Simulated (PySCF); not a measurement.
# AlHCl2 (SMILES [H][Al]([Cl])[Cl]): levels of theory compared

Aim: a comparison of 6 runs (SVWN5/STO-3G, MP2/STO-3G, CCSDT/STO-3G, CCSDTQ/STO-3G, QCISD(T)/STO-3G, CCSD(T)/STO-3G) of AlHCl2. The job is set up through a Python script.

The calculation is run with PySCF 2.14.0.

## 1. The system as given

AlHCl2 has 4 atoms, charge 0, and is taken as a singlet. SMILES: `[H][Al]([Cl])[Cl]`. The Al1–H4 distance was set to 3.347 Å, away from the relaxed value. At this shape the atoms don't form one bonded unit as the SMILES string has it.

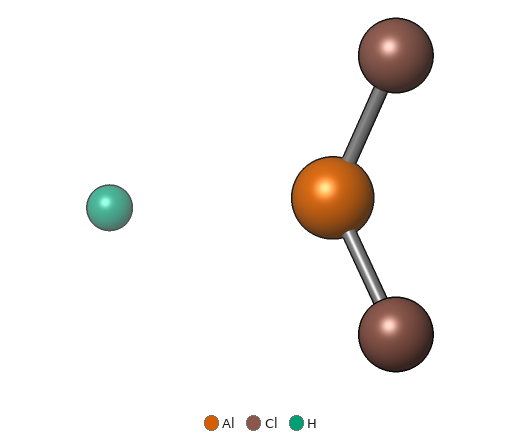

The structure, seen from a chosen angle (aluminium orange, chlorine brown, hydrogen teal).

## 2. The energy at SVWN5/STO-3G (run 1)

The input, run.py:

```python
from pyscf import gto, dft

molecule = gto.Mole()
molecule.atom = '''
Al     1.680023     2.809050    -0.006236
Cl     5.496514     2.616411     0.021543
Cl    -0.300277     6.079315    -0.035357
H     -1.565468    -2.620351     0.003742
'''
molecule.verbose = 4
molecule.max_memory = 1860
molecule.basis = 'sto-3g'
molecule.unit = 'bohr'
molecule.charge = 0
molecule.build()

calc0 = dft.RKS(molecule)
calc0.xc = 'svwn'
calc0.grids.level = 5
calc0.conv_tol = 1e-10
calc0.kernel()
if not calc0.converged:
    calc0 = calc0.newton().run(calc0.mo_coeff, calc0.mo_occ)

energy = calc0.e_tot
print('E = %.10f Eh' % energy)
```

Command:

```console
$ OMP_NUM_THREADS=1 python run.py
```

What it wrote:

```text
PySCF version 2.14.0

[... 95 lines left out ...]
converged SCF energy = -1146.2670962598
E = -1146.2670962598 Eh
```

Run time: 6.9 s. Hardware: 1 thread of Arm Neoverse V1, shared host; peak memory 0.15 GiB.

## 3. The energy at MP2/STO-3G (run 2)

The input, calc.py:

```python
from pyscf import gto, mp

molecule = gto.Mole()
molecule.atom = '''
Al       0.889030       1.486485      -0.003300
Cl       2.908630       1.384545       0.011400
Cl      -0.158900       3.217035      -0.018710
H       -0.828410      -1.386630       0.001980
'''
molecule.verbose = 3
molecule.max_memory = 1860
molecule.basis = 'sto-3g'
molecule.build()

mf = molecule.RHF()
mf.conv_tol = 1e-10
mf.kernel()
if not mf.converged:
    mf = mf.newton().run(mf.mo_coeff, mf.mo_occ)

pt = mp.MP2(mf, frozen=15).run()
e_final = pt.e_tot
print('E = %.10f Eh' % e_final)
```

Command:

```console
$ OMP_NUM_THREADS=1 python calc.py
```

What it wrote:

```text
converged SCF energy = -1148.60470516868
E(RMP2) = -1148.72996657554  E_corr = -0.125261406856812
E(SCS-RMP2) = -1148.7495308166  E_corr = -0.144825647915245
E = -1148.7299665755 Eh
```

Run time: 0.87 s. Hardware: 1 thread of Arm Neoverse V1, shared host; peak memory 0.12 GiB.

## 4. A single-point energy at CCSDT/STO-3G (run 3)

The input, run.py:

```python
from pyscf import gto, scf, cc

mol = gto.M(
    atom='Al 0.889030 1.486485 -0.003300; Cl 2.908630 1.384545 0.011400; Cl -0.158900 3.217035 -0.018710; H -0.828410 -1.386630 0.001980',
    basis='sto-3g',
    verbose=3,
    max_memory=1860,
)

calc0 = scf.RHF(mol)
calc0.conv_tol = 1e-10
calc0.kernel()
if not calc0.converged:
    calc0 = calc0.newton().run(calc0.mo_coeff, calc0.mo_occ)

mycc = cc.CCSDT(calc0, frozen=15)
mycc.kernel()
etot = mycc.e_tot
print('E = %.10f Eh' % etot)
```

Command:

```console
$ OMP_NUM_THREADS=1 python run.py
```

What it wrote:

```text
converged SCF energy = -1148.60470516868
_make_eris_incore_RCCSDT

WARN: A large `blksize` is being used, which may cause large memory consumption
      for storing contraction intermediates. If memory is sufficient, consider using
      `pyscf.cc.rccsdt_highm.RCCSDT` instead.

RCCSDT converged
E(RCCSDT) = -1148.801787078554   E_corr = -0.1970819098738494
E_corr(same-spin) = -0.00591898090545611
E_corr(oppo-spin) = -0.191162928968393
E = -1148.8017870786 Eh
```

It took 1.6 s on 1 thread of Arm Neoverse V1, shared host; peak memory 0.11 GiB.

Runs 4 to 5 aren't shown in full; the table further down has their settings and results.

## 5. A single-point energy at CCSD(T)/STO-3G (run 6)

The input, run.py:

```python
from pyscf import gto, scf, cc

mol = gto.Mole()
mol.atom = '''
Al       0.889030       1.486485      -0.003300
Cl       2.908630       1.384545       0.011400
Cl      -0.158900       3.217035      -0.018710
H       -0.828410      -1.386630       0.001980
'''
mol.max_memory = 1860
mol.basis = 'sto-3g'
mol.verbose = 3
mol.build()

myscf = scf.RHF(mol)
myscf.conv_tol = 1e-10
myscf.kernel()
if not myscf.converged:
    myscf = myscf.newton().run(myscf.mo_coeff, myscf.mo_occ)

mycc = cc.CCSD(myscf, frozen=15)
mycc.kernel()
e_t = mycc.ccsd_t()
etot = mycc.e_tot + e_t
print('E(%s) = %.9f' % ('CCSD(T)', etot))
```

Command:

```console
$ OMP_NUM_THREADS=1 python run.py
```

What it wrote:

```text
converged SCF energy = -1148.60470516868
E(CCSD) = -1148.79637411674  E_corr = -0.1916689480594729
CCSD(T) correction = -0.0066739881714739
E(CCSD(T)) = -1148.803048105
```

Wall time 0.82 s (1 thread of Arm Neoverse V1, shared host); peak memory 0.1 GiB.

## 6. The series

```csv
run,level,integration grid,frozen core orbitals,energy (Eh),dipole moment (D) of the reference,HOMO energy (eV),LUMO energy (eV),wall time
1,SVWN5/STO-3G,5,–,-1146.267096,0.96,-2.48,-1.55,6.9 s
2,MP2/STO-3G,–,15,-1148.729967,0.48,-4.39,1.51,0.87 s
3,CCSDT/STO-3G,–,15,-1148.801787,0.48,-4.39,1.51,1.6 s
4,CCSDTQ/STO-3G,–,15,-1148.801954,0.48,-4.39,1.51,19 s
5,QCISD(T)/STO-3G,–,15,-1148.802963,0.48,-4.39,1.51,0.95 s
6,CCSD(T)/STO-3G,–,15,-1148.803048,0.48,-4.39,1.51,0.82 s
```

## 7. What came out

```
                                           quantity           value
                                run 6: total energy  -1148.80305 Eh
        run 6: dipole moment (Hartree–Fock density)          0.48 D
         run 6: HOMO energy (Hartree–Fock orbitals)        -4.39 eV
         run 6: LUMO energy (Hartree–Fock orbitals)         1.51 eV
       run 6: HOMO–LUMO gap (Hartree–Fock orbitals)         5.90 eV
run 6: correlation energy (15 core orbitals frozen)      -198.3 mEh
                              run 6: (T) correction       -6.67 mEh
                               run 6: T1 diagnostic           0.033
```

In words: In runs 3, 4, 5, 6 the T1 diagnostic is large, so a single reference may not serve. In runs 1, 2, 3, 4, 5, 6 the basis is minimal, so dipoles, gaps and forces are rough. All runs together took 30 s, the longest 19 s.
